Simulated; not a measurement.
# Single-point calculation, with input and output: AcC

System: AcC (slab, 6 atoms in the cell).
Method: DFT PBE, scalar-relativistic, plane waves, PAW, no spin polarisation.

It belongs to a series of runs on one base structure; here: smearing: ['gaussian', 0.5]. Figures and captions count atoms from 1; the log counts them from 0 in places.

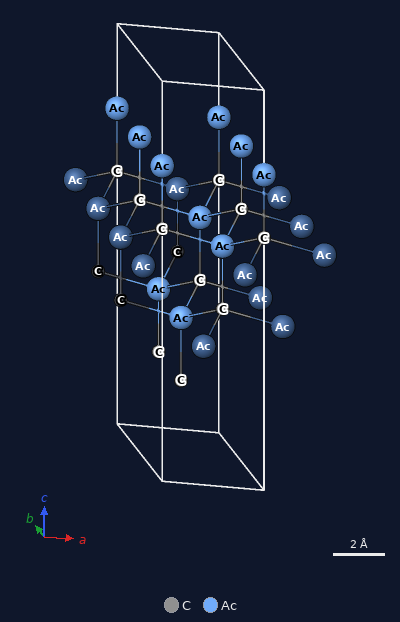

Figure 1. The structure (ball-and-stick view of the 1 × 2 repeat of the cell, with the vacuum cut short, seen slightly off an axis; neighbours outside the cell are drawn fainter). Near neighbours in the crystal (not all of them lie inside the picture): C has 1 Ac at 2.61 Å; Ac has 4 C at 2.61 Å; C has 4 Ac at 2.61 Å; Ac has 1 C at 2.61 Å.

The input:
```yaml
crystal:
  lattice:
    - [4.2552739108, 0.0, 0.0]
    - [-2.1276369554, 3.6851753068, 0.0]
    - [0.0, 0.0, 24.5546456474]
  atoms:
    - { symbol: C, position: [0.3333333333, 0.6666666667, 0.3054411824] }
    - { symbol: Ac, position: [0.3333333333, 0.6666666667, 0.4115641738] }
    - { symbol: C, position: [0.6666666667, 0.3333333333, 0.4469385043] }
    - { symbol: Ac, position: [0.6666666667, 0.3333333333, 0.5530614957] }
    - { symbol: C, position: [0.0, 0.0, 0.5884358262] }
    - { symbol: Ac, position: [0.0, 0.0, 0.6945588176] }
basis:
  ecutwfc: 600
  ecutrho_ratio: 5
kpoints:
  mp_grid: { grid: [9, 9, 1] }
hamiltonian:
  xc: pbe
scf:
  occupations: { method: gaussian, width: 0.5 }
output:
  forces: true
  stress: true
  eigenvalues: true
efield:
  axis: 3
  dipole_correction: true
  ramp_width: 0.04
```

Hardware: 2 threads of Arm Neoverse V1, 24 GiB of memory available, shared host.

Launch command:
```bash
dft run input.yaml --threads 2 --pin off --max-ram 4096MiB --backend cpu --events-out ev --progress --plain --runs-dir out
```

The program's output:
```
band count auto-derived: 47 (N_el = 75.0; filled up to band 38; 45 by the electrons, moments and atoms)
Engine: dft, aarch64-unknown-linux-gnu
Pseudopotentials: kind: paw
Pseudopotential: C, paw, valence charge 4, recommended cutoff 420 eV (normal), C.paw
Pseudopotential: Ac, paw, valence charge 21, recommended cutoff 590 eV (normal), Ac.paw
Functional definition: PBE
  parameter kappa = 0.804
  parameter beta = 0.06672455060314922
  exchange = pbe_x(kappa = kappa, mu = beta*pi^2/3)
  correlation = pbe_c(beta = beta)
Crystal: 6 atoms, lattice volume = 385.052 Å³
Basis set: ecut = 600 eV, 12945 PW (Γ), exchange–correlation on 80×80×450 points (8 copies of the dense FFT grid, shifted against one another)
Bands: 47, of which v1, the nominal top of the filled ones, is band 38 counted from 1 (37 counted from 0)
Symmetry: 6 space group operations
Space group: P3m1 (ITA 156), of the structure as read, at distance tolerance 7.3e-5 Å
k-points: 12 of 81 (time reversal used)
Non-local potential: C, projectors of the file, l = 0: 2, l = 1: 2, l = 2: 1
Non-local potential: Ac, projectors of the file, l = 0: 3, l = 1: 3, l = 2: 3, l = 3: 3
PAW form: soft (Blöchl's): semilocal exchange-correlation on the pseudo side does not see the compensation charge
PAW one-centre angular grid: C, 110 points (default); XC on 64 Gauss nodes
PAW one-centre angular grid: Ac, 590 points (default); XC on 64 Gauss nodes
Initial density: superposition of atomic densities (neutral atoms: chi_scale 0, normalization atom)
Initial wavefunctions: pseudopotential atomic-orbital guess
Functional: x = pbe(κ = 0.804, μ = 0.2195149727645171), c = pbe(β = 0.06672455060314922)
SCF iter   1: F=—  HF=-48859.154231 eV  |F-HF|=—  |Δ(HF+E_count)|=         —  Δρ=7.54e-2  dr2=9.68e1  ethr=3.10e-3  p=0.000 e·Å  D=5.11e-8 V/Å  ΔV_dip=-0.00 eV  dr2_dipole=1.84e1  V_vac-E_F(+/−)=6.81/6.81 eV  ⟨swp⟩=8.7  Hψ=2390  notcnv=0
efield: sawtooth ramp at fractional position 0.9800 (placed from the atoms, in the widest stretch of the axis that holds none; the zero of the levels goes with the place), width 0.0400; the density the first Hamiltonian is built on has a dipole p = 0.000 e·Å; the dipole correction subtracts the counter field D = 5.11e-8 V/Å, which shifts the + side's vacuum level by -0.00 eV against the − side's; the planar-averaged density in the ramp window peaks in size at 9.3e-7 e/Å³
preconditioner: auto → LDOS  [metal: Δε(μ)=0.042 eV  Ē_g=11.077 eV  σ=0.500 eV  W_gap=0.05  n_scr=70 (ndim 8)  ℏωp=11.8 eV  f_vac=0.471  D(μ)=5.35/eV (n_scr^D=12)  β→1.0]
SCF iter   2: F=—  HF=-48938.722381 eV  |F-HF|=—  |Δ(HF+E_count)|=    7.96e1  Δρ=1.66e-1  dr2=2.01e3  ethr=3.10e-3  p=0.930 e·Å  D=4.37e-1 V/Å  ΔV_dip=-10.73 eV  dr2_dipole=1.01e3  V_vac-E_F(+/−)=-4.10/6.62 eV  ⟨swp⟩=20.8  Hψ=7688  notcnv=0  defer=7  recentre
SCF iter   3: F=—  HF=-48850.642243 eV  |F-HF|=—  |Δ(HF+E_count)|=    8.81e1  Δρ=2.93e-2  dr2=4.37e1  ethr=3.10e-3  p=0.081 e·Å  D=3.82e-2 V/Å  ΔV_dip=-0.94 eV  dr2_dipole=8.85e0  V_vac-E_F(+/−)=5.94/6.86 eV  ⟨swp⟩=12.8  Hψ=4311  notcnv=0
SCF iter   4: F=—  HF=-48849.035687 eV  |F-HF|=—  |Δ(HF+E_count)|=    1.61e0  Δρ=2.32e-2  dr2=2.43e1  ethr=3.10e-3  p=-0.415 e·Å  D=-1.95e-1 V/Å  ΔV_dip=4.79 eV  dr2_dipole=2.32e1  V_vac-E_F(+/−)=11.33/6.62 eV  ⟨swp⟩=5.3  Hψ=1052  notcnv=1  defer=3
SCF iter   5: F=—  HF=-48848.707909 eV  |F-HF|=—  |Δ(HF+E_count)|=   3.28e-1  Δρ=1.70e-2  dr2=1.60e1  ethr=3.10e-3  p=-0.361 e·Å  D=-1.70e-1 V/Å  ΔV_dip=4.17 eV  dr2_dipole=1.55e1  V_vac-E_F(+/−)=10.77/6.68 eV  ⟨swp⟩=1.4  Hψ=665  notcnv=0
SCF iter   6: F=—  HF=-48848.171372 eV  |F-HF|=—  |Δ(HF+E_count)|=   5.37e-1  Δρ=1.66e-2  dr2=1.25e1  ethr=3.10e-3  p=-0.258 e·Å  D=-1.21e-1 V/Å  ΔV_dip=2.97 eV  dr2_dipole=1.09e1  V_vac-E_F(+/−)=9.53/6.64 eV  ⟨swp⟩=1.8  Hψ=582  notcnv=0
SCF iter   7: F=—  HF=-48848.827118 eV  |F-HF|=—  |Δ(HF+E_count)|=   6.56e-1  Δρ=2.12e-2  dr2=2.29e1  ethr=3.10e-3  p=-0.481 e·Å  D=-2.26e-1 V/Å  ΔV_dip=5.56 eV  dr2_dipole=1.99e1  V_vac-E_F(+/−)=12.08/6.65 eV  ⟨swp⟩=1.6  Hψ=699  notcnv=0
SCF iter   8: F=—  HF=-48847.980196 eV  |F-HF|=—  |Δ(HF+E_count)|=   8.47e-1  Δρ=1.73e-2  dr2=1.10e1  ethr=3.10e-3  p=-0.177 e·Å  D=-8.34e-2 V/Å  ΔV_dip=2.05 eV  dr2_dipole=8.47e0  V_vac-E_F(+/−)=8.59/6.63 eV  ⟨swp⟩=2.4  Hψ=685  notcnv=0  defer=1
SCF iter   9: F=—  HF=-48847.473259 eV  |F-HF|=—  |Δ(HF+E_count)|=   5.07e-1  Δρ=1.03e-2  dr2=2.03e0  ethr=3.10e-3  p=0.221 e·Å  D=1.04e-1 V/Å  ΔV_dip=-2.55 eV  dr2_dipole=5.01e-2  V_vac-E_F(+/−)=4.01/6.60 eV  ⟨swp⟩=6.8  Hψ=1527  notcnv=0  defer=4
SCF iter  10: F=—  HF=-48847.367584 eV  |F-HF|=—  |Δ(HF+E_count)|=   1.06e-1  Δρ=4.86e-3  dr2=1.55e0  ethr=2.70e-3  p=0.273 e·Å  D=1.28e-1 V/Å  ΔV_dip=-3.15 eV  dr2_dipole=8.72e-1  V_vac-E_F(+/−)=3.30/6.45 eV  ⟨swp⟩=1.3  Hψ=648  notcnv=0
SCF iter  11: F=—  HF=-48847.356653 eV  |F-HF|=—  |Δ(HF+E_count)|=   1.09e-2  Δρ=4.89e-3  dr2=1.07e0  ethr=2.07e-3  p=0.342 e·Å  D=1.61e-1 V/Å  ΔV_dip=-3.95 eV  dr2_dipole=2.24e-1  V_vac-E_F(+/−)=2.36/6.31 eV  ⟨swp⟩=1.0  Hψ=572  notcnv=0
SCF iter  12: F=—  HF=-48847.338939 eV  |F-HF|=—  |Δ(HF+E_count)|=   1.77e-2  Δρ=6.91e-4  dr2=1.32e-2  ethr=1.43e-3  p=0.334 e·Å  D=1.57e-1 V/Å  ΔV_dip=-3.85 eV  dr2_dipole=4.40e-4  V_vac-E_F(+/−)=2.48/6.34 eV  ⟨swp⟩=1.0  Hψ=588  notcnv=0
SCF iter  13: F=—  HF=-48847.338747 eV  |F-HF|=—  |Δ(HF+E_count)|=   1.92e-4  Δρ=3.86e-4  dr2=4.18e-3  ethr=1.76e-5  p=0.312 e·Å  D=1.47e-1 V/Å  ΔV_dip=-3.60 eV  dr2_dipole=2.62e-3  V_vac-E_F(+/−)=2.71/6.31 eV  ⟨swp⟩=2.1  Hψ=754  notcnv=0
SCF iter  14: F=—  HF=-48847.338473 eV  |F-HF|=—  |Δ(HF+E_count)|=   2.74e-4  Δρ=1.28e-4  dr2=1.82e-4  ethr=5.57e-6  p=0.317 e·Å  D=1.49e-1 V/Å  ΔV_dip=-3.66 eV  dr2_dipole=5.04e-5  V_vac-E_F(+/−)=2.65/6.31 eV  ⟨swp⟩=1.2  Hψ=567  notcnv=0
SCF iter  15: F=—  HF=-48847.338473 eV  |F-HF|=—  |Δ(HF+E_count)|=   1.50e-7  Δρ=4.77e-5  dr2=2.97e-5  ethr=2.42e-7  p=0.318 e·Å  D=1.49e-1 V/Å  ΔV_dip=-3.67 eV  dr2_dipole=6.26e-6  V_vac-E_F(+/−)=2.64/6.30 eV  ⟨swp⟩=2.7  Hψ=829  notcnv=0
SCF iter  16: F=—  HF=-48847.338200 eV  |F-HF|=—  |Δ(HF+E_count)|=   2.73e-4  Δρ=2.41e-5  dr2=7.96e-6  ethr=3.96e-8  p=0.317 e·Å  D=1.49e-1 V/Å  ΔV_dip=-3.66 eV  dr2_dipole=9.17e-7  V_vac-E_F(+/−)=2.64/6.30 eV  ⟨swp⟩=2.2  Hψ=838  notcnv=0
SCF iter  17: F=—  HF=-48847.338200 eV  |F-HF|=—  |Δ(HF+E_count)|=   3.74e-7  Δρ=1.05e-5  dr2=1.22e-6  ethr=1.06e-8  p=0.317 e·Å  D=1.49e-1 V/Å  ΔV_dip=-3.66 eV  dr2_dipole=1.89e-7  V_vac-E_F(+/−)=2.64/6.30 eV  ⟨swp⟩=2.2  Hψ=738  notcnv=0
SCF iter  18: F=-48847.338200 eV  HF=-48847.338200 eV  |F-HF|=7.88e-8  |Δ(HF+E_count)|=   7.25e-8  Δρ=2.53e-6  dr2=7.83e-8  ethr=1.33e-10  p=0.317 e·Å  D=1.49e-1 V/Å  ΔV_dip=-3.66 eV  dr2_dipole=2.65e-8  V_vac-E_F(+/−)=2.64/6.30 eV  ⟨swp⟩=21.3  Hψ=4627  notcnv=0
SCF 1 converged in 18 iterations: F = -48847.338200 eV  dr2 = 7.83e-8
  greatest PAW one-centre occupation: 0.994 electrons in one spin orbital (limit 2), on the Ac atom at site 5 (counted from 0), in its partial waves of l = 2
```

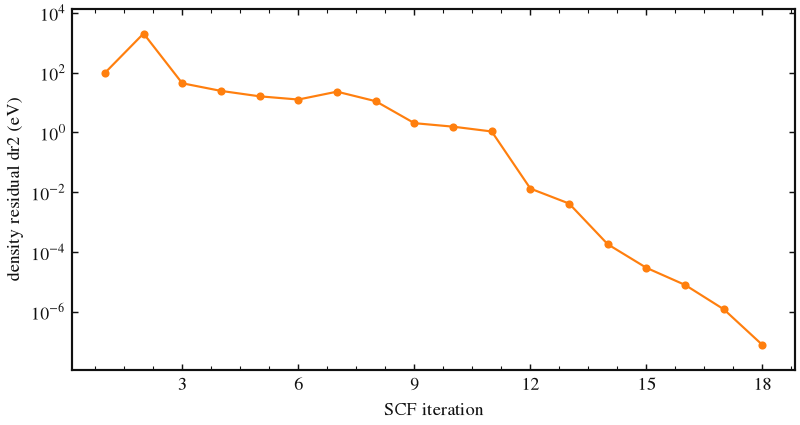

Figure 2. Convergence of the self-consistent field: density residual dr2 against the SCF iteration. The residual comes down, with one marked jump up, by a factor of about 20, at step 2.

```
SCF converged after 18 iterations
Free energy (F): -48847.338200 eV
Harris-Foulkes:  -48847.338200 eV  (|F-HF|=7.88e-8)
Internal energy: -48846.232409 eV  (E = F + TS)
E sigma→0 (E₀):  -48846.785304 eV
Entropy (-TS):   -1.105791 eV (-184.298 meV/atom)
Fermi energy:    1.935733 eV
Dipole field:    D = 0.149050 V/Å  (p = 0.317169 e·Å, saw-weighted, corrected)
Work function:   Φ+ = 2.6402 eV   Φ− = 6.3002 eV
Levels:          The Fermi level and band energies are counted from a zero that moves with the ramp; work functions are not
--- Per-component energies (eV) ---
  E_band       = -2589.353831
  E_kinetic    = 1428.893525
  E_local      = -54843.299393  (includes V_loc(G=0)·N_el)
  E_nonlocal   = 1976.895414
  E_hartree    = 25508.227832
  E_xc         = -1987.708270
  E_vxc        = -832.154469  (∫ρ·V_xc dr)
  E_paw        = -35247.100920  (= ΣΔE_a)
  E_vpaw       = -1326.290045  (= ΣTr[D̂ρ^β])
  E_aug_tail   = 0.002073  (compensation charges beyond the density's cutoff)
  E_efield     = 0.023637  (sawtooth field / dipole correction)
  E_vefield    = -9.856849  (∫n·V_field dr)
  E_ewald      = 14317.833694
  E_smearing   = -1.105791  (= −TS)
  E_closure    = 0.000000  (closes the sum)
  Σ components = -48847.338200   (vs F -48847.338200, Δ=0.00e0)
--- Forces (eV/Å), atoms counted from 1 ---
  atom   1  C      0.00000000     0.00000000     0.46073179
  atom   2  Ac    -0.00000000     0.00000000    -0.63851076
  atom   3  C     -0.00000000     0.00000000     0.07402736
  atom   4  Ac    -0.00000000     0.00000000     0.11417595
  atom   5  C      0.00000000     0.00000000     1.50957780
  atom   6  Ac    -0.00000000    -0.00000000    -1.52007141
  max |Σ_I F_I| component: 6.93e-5 eV/Å
--- Stress (GPa, compression-positive) ---
       -0.428687      -0.000000      -0.000000
        0.000000      -0.428687      -0.000000
       -0.000000       0.000000      -1.974718
  P = ⅓ Tr σ = -0.9440 GPa (-9.440 kbar)
--- Band table (eV; the first three rows and the last of 12) ---
  k-point 0: bands = ["-73.0753", "-73.0753", "-73.0392", "-73.0392", "-73.0055", "-71.1639", "-71.1639", "-71.1609", "-71.1492", "-71.1492", "-70.9462", "-70.9462", "-70.9365", "-70.9365", "-70.9361", "-33.7624", "-32.0060", "-31.8177", "-13.5858", "-13.2235", "-13.2235", "-12.4520", "-11.7959", "-11.6228", "-11.6228", "-11.4613", "-11.4613", "-6.6218", "-6.1051", "-5.7396", "-0.8419", "0.6633", "0.7159", "0.7159", "0.7350", "0.9957", "0.9957", "1.8702", "2.5319", "2.5319", "2.5972", "3.4975", "3.5924", "3.5924", "4.5429", "4.8164", "5.1323"]
  k-point 1: bands = ["-73.0753", "-73.0753", "-73.0392", "-73.0392", "-73.0055", "-71.1639", "-71.1639", "-71.1609", "-71.1492", "-71.1492", "-70.9462", "-70.9461", "-70.9365", "-70.9365", "-70.9361", "-33.7593", "-32.0021", "-31.8139", "-13.5754", "-13.2948", "-13.2395", "-12.4371", "-11.8478", "-11.6962", "-11.6471", "-11.5786", "-11.4827", "-6.4943", "-6.0291", "-5.6565", "-0.6028", "0.3963", "0.6264", "0.8038", "0.9024", "1.0952", "1.1192", "1.9181", "2.3764", "2.5113", "2.6423", "3.1948", "3.7859", "3.8218", "4.5787", "4.7425", "5.2359"]
  k-point 2: bands = ["-73.0753", "-73.0752", "-73.0392", "-73.0392", "-73.0055", "-71.1639", "-71.1639", "-71.1608", "-71.1492", "-71.1492", "-70.9462", "-70.9461", "-70.9365", "-70.9365", "-70.9361", "-33.7516", "-31.9922", "-31.8043", "-13.5502", "-13.4681", "-13.2796", "-12.4219", "-12.0574", "-11.8961", "-11.7073", "-11.7004", "-11.5363", "-6.2527", "-5.8512", "-5.4629", "-0.1014", "0.2101", "0.5876", "1.0141", "1.0760", "1.3211", "1.4283", "1.9544", "2.0622", "2.4749", "2.5885", "2.8754", "4.1654", "4.3335", "4.4207", "4.8161", "5.2757"]
  k-point 11: bands = ["-73.0752", "-73.0752", "-73.0392", "-73.0392", "-73.0054", "-71.1639", "-71.1639", "-71.1608", "-71.1492", "-71.1492", "-70.9461", "-70.9461", "-70.9365", "-70.9365", "-70.9361", "-33.7331", "-31.9683", "-31.7810", "-13.6250", "-13.6186", "-13.4923", "-12.5632", "-12.2909", "-12.1535", "-12.0723", "-11.8968", "-11.7170", "-5.9553", "-5.2088", "-5.1890", "0.7146", "0.7945", "0.8738", "1.3376", "1.4552", "1.5427", "1.9560", "2.0941", "2.1194", "2.6217", "2.6251", "3.2921", "3.7422", "4.2236", "4.4792", "4.7352", "5.0711"]
```

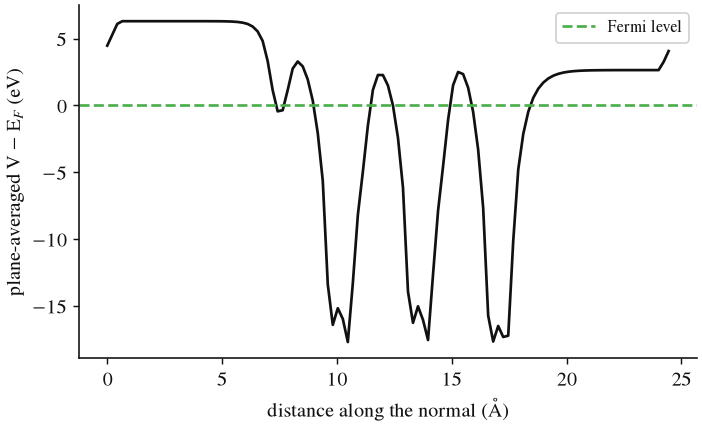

Figure 3. Plane average of the electrostatic potential energy of an electron across the cell, from the Fermi level. The vacuum level lies 2.64 eV above the Fermi level on the upper side and 6.30 eV on the lower.

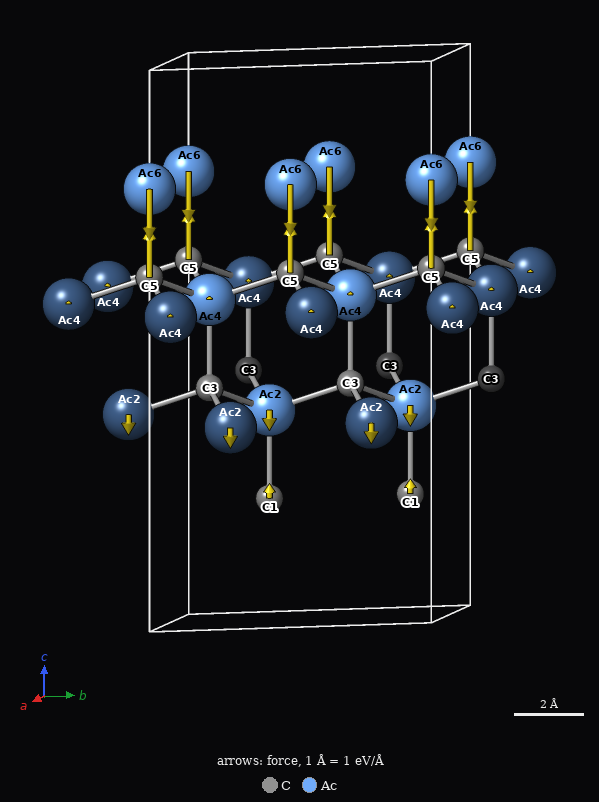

Figure 4. Forces on the atoms as yellow arrows (ball-and-stick view of the 1 × 2 repeat of the cell, with the vacuum cut short, seen slightly off an axis; neighbours outside the cell are drawn fainter; atoms are numbered from 1 in the order of the input); the smallest are left out. The largest act on Ac6 (1.52 eV/Å); C5 (1.51 eV/Å); Ac2 (0.64 eV/Å); C1 (0.46 eV/Å). The geometry is not a stationary point of this energy.

Key numbers:

```tsv
quantity	value
outcome	converged
electrons treated	75
free energy	−48847.3382 eV
work function, top face	2.64 eV
work function, bottom face	6.30 eV
Fermi energy	1.936 eV
gap on the k-point mesh	none (metallic)
work function (upper face)	2.64 eV
largest force (length of the vector)	1.520 eV/Å
wall time	47 s (CPU time 92 s)
peak memory	1.4 GiB
```

Remarks:

Spin–orbit coupling is left out, which matters for Ac.
